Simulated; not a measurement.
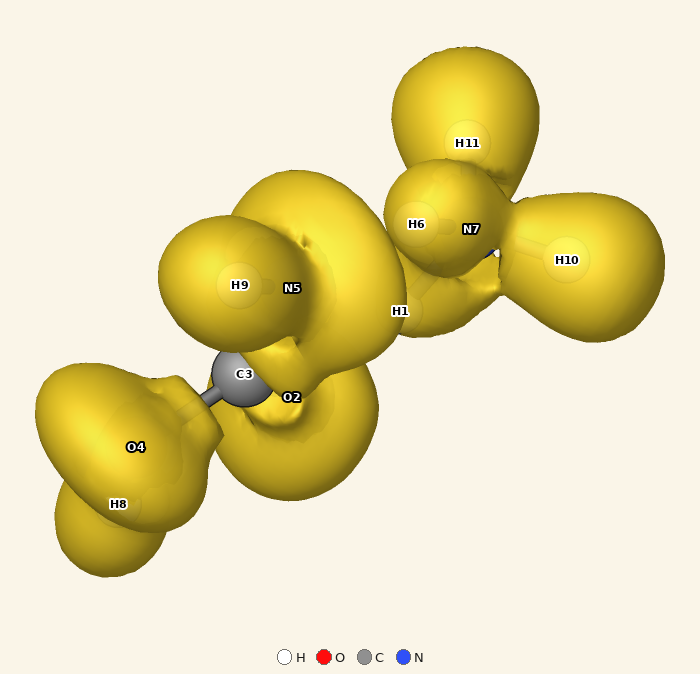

Figure 1: NH4···CH2NO2. Isosurface of the electron localisation function at 0.75 (yellow), seen at an oblique angle. Only the valence region is drawn (cores and ρ < 0.01 e/Å³ removed).

A transition-state structure; geometry: PBE0-D4/def2-TZVP.

Method: RKS PBE0-D4/def2-TZVPP.

```yaml
atoms:
  - { symbol: H, position_ang: [-1.0212, 0.1386, 0.6236] }
  - { symbol: O, position_ang: [-0.3087, 1.2299, 0.1544] }
  - { symbol: C, position_ang: [0.6900, 0.7138, -0.4445] }
  - { symbol: O, position_ang: [1.5616, 1.5843, -1.0052] }
  - { symbol: N, position_ang: [0.9152, -0.5623, -0.5463] }
  - { symbol: H, position_ang: [-0.3134, -1.2290, 0.2279] }
  - { symbol: N, position_ang: [-1.2283, -0.9830, 0.7831] }
  - { symbol: H, position_ang: [1.2115, 2.4627, -0.8153] }
  - { symbol: H, position_ang: [1.7615, -0.7602, -1.0607] }
  - { symbol: H, position_ang: [-1.1985, -1.2771, 1.7502] }
  - { symbol: H, position_ang: [-2.0696, -1.3179, 0.3329] }
```

Question: Identify the bonds, lone pairs and shells in this picture.

Answer: The ELF exceeds this value in one region on O in which the atom's valence shell and bonds are merged, two joined regions spread over several atoms (H, N), in which their bonds and any lone pairs are merged and one joined region spread over several atoms (H, O), in which their bonds and any lone pairs are merged. Profiles from the grid: O2···H1 (1.39 Å): the ELF peaks at about 0.90 between the atoms. C–O (1.27 Å): the ELF peaks at about 0.85 between the atoms, as expected for a polar covalent bond.

Run time: the PBE0-D4/def2-TZVPP run behind this (11 atoms in its input) took 2.8 s (wall time) on 4 threads of Arm Neoverse V1. Launch command: `dft run in.yaml --threads 4 --pin off --events-out ev --progress --plain --max-ram 9574MiB`. The host was shared, so the time is rough. The program was a development build.
